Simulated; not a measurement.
# C3H3CuN4: geometry relaxation (part 2 of 2)

The same run, continued: C3H3CuN4, multiplicity 3; UKS r2SCAN-D4/def2-SVPD. The geometry: r2SCAN-D4/def2-SVPD start.

Geometry of the input (Å):
```
Cu -0.0042  0.5608  -0.2373
C  1.8896  0.3047  -0.6720
N  2.9935  -0.0312  -0.8777
C  0.0072  2.3933  0.4250
N  0.0129  3.4808  0.8598
C  -1.9102  0.3090  -0.6149
N  -3.0208  -0.0248  -0.7853
N  0.0055  -1.4943  0.4237
H  0.8342  -1.7126  0.9722
H  0.0345  -2.0525  -0.4264
H  -0.8422  -1.7332  0.9330
```

Trajectory as extended XYZ (Å, eV, eV/Å), 10 frames, from step=1 to step=10
```
11
Properties=species:S:1:pos:R:3:forces:R:3 step=1 energy=-53738.42744
Cu   -0.0042    0.5608   -0.2373    0.0166   0.1757   1.1855
C     1.8896    0.3047   -0.6720   -0.2849  -0.0622  -0.5358
N     2.9935   -0.0312   -0.8777   -0.0274   0.0665   0.1398
C     0.0072    2.3933    0.4250   -0.0073  -1.5461  -0.7232
N     0.0129    3.4808    0.8598    0.0059   1.1770   0.4762
C    -1.9102    0.3090   -0.6149    0.2660  -0.0696  -0.5467
N    -3.0208   -0.0248   -0.7853    0.0337   0.0687   0.1395
N     0.0055   -1.4943    0.4237    0.0015   0.3777  -0.2632
H     0.8342   -1.7126    0.9722    0.0091  -0.0312   0.0747
H     0.0345   -2.0525   -0.4264   -0.0040  -0.1182  -0.0170
H    -0.8422   -1.7332    0.9330   -0.0093  -0.0382   0.0704
11
Properties=species:S:1:pos:R:3:forces:R:3 step=2 energy=-53738.61448
Cu   -0.0024    0.5341   -0.1112    0.0077   0.0161   0.5846
C     1.8387    0.3194   -0.7597   -0.2168  -0.0362  -0.2642
N     2.9525    0.0340   -0.9909   -0.1536   0.0627   0.0812
C     0.0084    2.3752    0.4764   -0.0016   0.0783   0.0202
N     0.0137    3.4886    0.8770   -0.0014  -0.4408  -0.1673
C    -1.8617    0.3217   -0.7060    0.2092  -0.0377  -0.2693
N    -2.9831    0.0389   -0.9010    0.1576   0.0626   0.0759
N     0.0062   -1.5206    0.4732    0.0040   0.4193  -0.1682
H     0.8339   -1.7409    1.0239   -0.0038  -0.0534   0.0592
H     0.0318   -2.0901   -0.3713   -0.0040  -0.0178  -0.0080
H    -0.8380   -1.7603    0.9896    0.0027  -0.0532   0.0560
11
Properties=species:S:1:pos:R:3:forces:R:3 step=3 energy=-53738.75216
Cu    0.0005    0.4878    0.0611   -0.0022  -0.0898  -0.1628
C     1.7265    0.3064   -0.8750    0.3523   0.0232  -0.0355
N     2.8602    0.1252   -1.1345   -0.6704   0.0587   0.0920
C     0.0086    2.3244    0.5470   -0.0019   0.5985   0.1827
N     0.0127    3.4567    0.8857   -0.0010  -0.7365  -0.2110
C    -1.7507    0.3049   -0.8271   -0.3998   0.0299  -0.0250
N    -2.8946    0.1319   -1.0466    0.7226   0.0561   0.0752
N     0.0077   -1.5177    0.5508    0.0111   0.1308   0.0268
H     0.8323   -1.7757    1.0935   -0.0257  -0.0456   0.0073
H     0.0290   -2.0547   -0.3173   -0.0024   0.0207   0.0360
H    -0.8321   -1.7891    1.0624    0.0175  -0.0459   0.0141
11
Properties=species:S:1:pos:R:3:forces:R:3 step=4 energy=-53738.80278
Cu    0.0017    0.4664    0.1291   -0.0014  -0.0502  -0.2725
C     1.6421    0.3497   -0.9345    0.4094  -0.0959  -0.0113
N     2.7469    0.1498   -1.2853   -0.5810   0.0913   0.0948
C     0.0088    2.2964    0.6004   -0.0016   0.3100   0.1376
N     0.0128    3.4254    0.9315    0.0003  -0.3037  -0.0817
C    -1.6669    0.3490   -0.8899   -0.4200  -0.0887   0.0079
N    -2.7845    0.1550   -1.2013    0.5944   0.0865   0.0735
N     0.0085   -1.5273    0.6192    0.0062   0.1150   0.0180
H     0.8324   -1.7995    1.1560   -0.0218  -0.0313   0.0133
H     0.0266   -2.0547   -0.2544   -0.0018  -0.0017   0.0044
H    -0.8285   -1.8103    1.1293    0.0174  -0.0313   0.0160
11
Properties=species:S:1:pos:R:3:forces:R:3 step=5 energy=-53738.83431
Cu    0.0020    0.4470    0.1358   -0.0012   0.0144  -0.0248
C     1.5992    0.3567   -0.9606    0.4365  -0.0750  -0.1748
N     2.6571    0.2065   -1.4507   -0.5068   0.0557   0.1808
C     0.0086    2.2735    0.6490    0.0004   0.1127   0.0460
N     0.0131    3.3963    0.9943   -0.0001  -0.1407  -0.0228
C    -1.6250    0.3576   -0.9162   -0.4623  -0.0753  -0.1667
N    -2.6985    0.2111   -1.3729    0.5343   0.0555   0.1726
N     0.0098   -1.5385    0.6850   -0.0055   0.0620  -0.1036
H     0.8338   -1.8124    1.2201   -0.0054  -0.0063   0.0301
H     0.0238   -2.0759   -0.1838   -0.0014   0.0015   0.0367
H    -0.8241   -1.8218    1.1998    0.0114  -0.0045   0.0264
11
Properties=species:S:1:pos:R:3:forces:R:3 step=6 energy=-53738.84293
Cu    0.0020    0.4811    0.1431   -0.0025  -0.0667  -0.0641
C     1.5630    0.3303   -1.0064   -0.0870   0.0880   0.1422
N     2.5871    0.1492   -1.5431    0.0078  -0.0299  -0.0653
C     0.0108    2.2896    0.7270   -0.0042  -0.1594  -0.1717
N     0.0165    3.3979    1.1095    0.0015   0.0705   0.0748
C    -1.5898    0.3280   -0.9636    0.0994   0.0932   0.1467
N    -2.6302    0.1491   -1.4686   -0.0152  -0.0326  -0.0692
N     0.0092   -1.5037    0.6968    0.0007  -0.0448   0.0728
H     0.8305   -1.7754    1.2397   -0.0065   0.0346  -0.0193
H     0.0207   -2.0620   -0.1575    0.0007   0.0117  -0.0297
H    -0.8199   -1.7841    1.2232    0.0054   0.0354  -0.0171
11
Properties=species:S:1:pos:R:3:forces:R:3 step=7 energy=-53738.84977
Cu    0.0035    0.4666    0.1586   -0.0030   0.0719  -0.0185
C     1.5514    0.3582   -0.9958   -0.0063  -0.0538  -0.0702
N     2.5139    0.1512   -1.6299   -0.0202   0.0228   0.0332
C     0.0109    2.2865    0.6958    0.0032   0.0098   0.1581
N     0.0183    3.3624    1.1651   -0.0017  -0.0436  -0.0825
C    -1.5782    0.3547   -0.9491    0.0029  -0.0508  -0.0735
N    -2.5595    0.1480   -1.5538    0.0243   0.0223   0.0352
N     0.0095   -1.5096    0.7243    0.0029   0.0609  -0.0135
H     0.8286   -1.7731    1.2717    0.0172  -0.0164   0.0142
H     0.0258   -2.0647   -0.1323   -0.0011  -0.0040   0.0031
H    -0.8243   -1.7802    1.2453   -0.0181  -0.0190   0.0145
11
Properties=species:S:1:pos:R:3:forces:R:3 step=8 energy=-53738.85476
Cu    0.0028    0.4682    0.1638    0.0002   0.0067   0.0029
C     1.5321    0.3530   -1.0141   -0.0065  -0.0044   0.0052
N     2.4962    0.1574   -1.6484    0.0068   0.0013  -0.0082
C     0.0111    2.2771    0.7333   -0.0004  -0.0512  -0.0050
N     0.0175    3.3688    1.1620    0.0001   0.0270   0.0078
C    -1.5591    0.3512   -0.9702    0.0055  -0.0038   0.0042
N    -2.5416    0.1548   -1.5755   -0.0058   0.0015  -0.0075
N     0.0096   -1.5088    0.7335   -0.0011   0.0151  -0.0028
H     0.8312   -1.7737    1.2780   -0.0069   0.0018  -0.0024
H     0.0220   -2.0670   -0.1215    0.0000   0.0043   0.0073
H    -0.8219   -1.7811    1.2590    0.0080   0.0016  -0.0016
11
Properties=species:S:1:pos:R:3:forces:R:3 step=9 energy=-53738.85491
Cu    0.0027    0.4672    0.1639    0.0004   0.0052   0.0022
C     1.5297    0.3507   -1.0168    0.0039   0.0014  -0.0028
N     2.4910    0.1581   -1.6565   -0.0025   0.0005   0.0001
C     0.0108    2.2727    0.7384   -0.0001  -0.0032  -0.0026
N     0.0169    3.3647    1.1671    0.0000   0.0016   0.0026
C    -1.5567    0.3496   -0.9734   -0.0035   0.0017  -0.0027
N    -2.5362    0.1566   -1.5848    0.0016   0.0004  -0.0006
N     0.0097   -1.5053    0.7362    0.0008  -0.0204   0.0052
H     0.8316   -1.7709    1.2797    0.0010   0.0062  -0.0023
H     0.0205   -2.0651   -0.1177   -0.0005   0.0010   0.0026
H    -0.8201   -1.7783    1.2638   -0.0012   0.0056  -0.0017
11
Properties=species:S:1:pos:R:3:forces:R:3 step=10 energy=-53738.85496
Cu    0.0025    0.4660    0.1626   -0.0001   0.0026  -0.0022
C     1.5288    0.3515   -1.0192    0.0002  -0.0002   0.0002
N     2.4891    0.1600   -1.6609   -0.0003   0.0005  -0.0006
C     0.0105    2.2708    0.7394   -0.0001  -0.0014  -0.0005
N     0.0166    3.3615    1.1714    0.0000   0.0007   0.0013
C    -1.5558    0.3507   -0.9766   -0.0002  -0.0003   0.0000
N    -2.5340    0.1590   -1.5905    0.0004   0.0006  -0.0007
N     0.0098   -1.5062    0.7382    0.0002   0.0004   0.0015
H     0.8332   -1.7687    1.2809   -0.0008  -0.0006   0.0000
H     0.0186   -2.0687   -0.1139   -0.0002  -0.0018   0.0003
H    -0.8193   -1.7759    1.2685    0.0008  -0.0006   0.0006
```

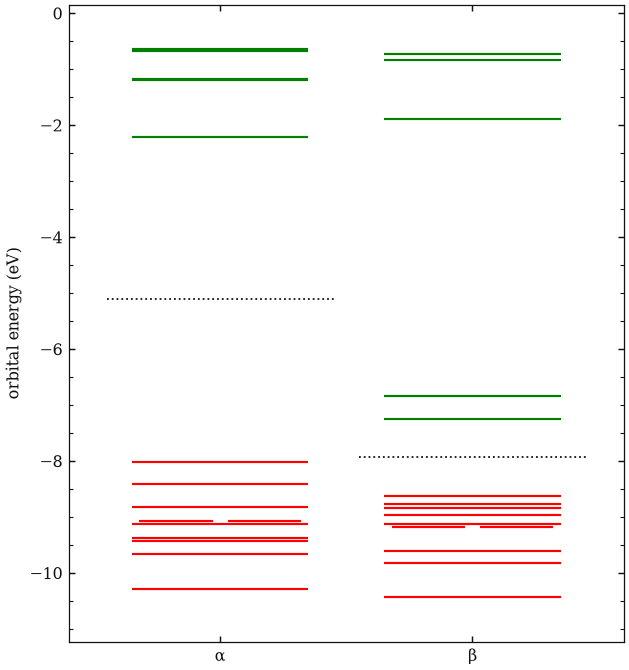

Fig. 1: Orbital energies near the frontier for α and β spins; the dotted line parts filled from empty levels, and levels within 0.02 eV of each other stand side by side. α: highest filled −8.01 eV, lowest empty −2.21 eV, 5.80 eV apart; β: highest filled −8.62 eV, lowest empty −7.24 eV, 1.38 eV apart.

Results in brief

- outcome: converged
- total energy: −53738.8550 eV
- mean-field energy: −53738.7762 eV
- dispersion energy: −0.0788 eV
- ⟨S²⟩: 2.006
- HOMO (either spin): −8.01 eV
- LUMO (either spin): −7.24 eV
- largest force (length of the vector) at the end: 0.003 eV/Å
- dipole moment: 8.35 D
- hardware: 4 threads of Arm Neoverse V2, 23 GiB of memory available, shared host
- wall time: 1.7 min (CPU time 6.3 min)
- peak memory: 0.58 GiB
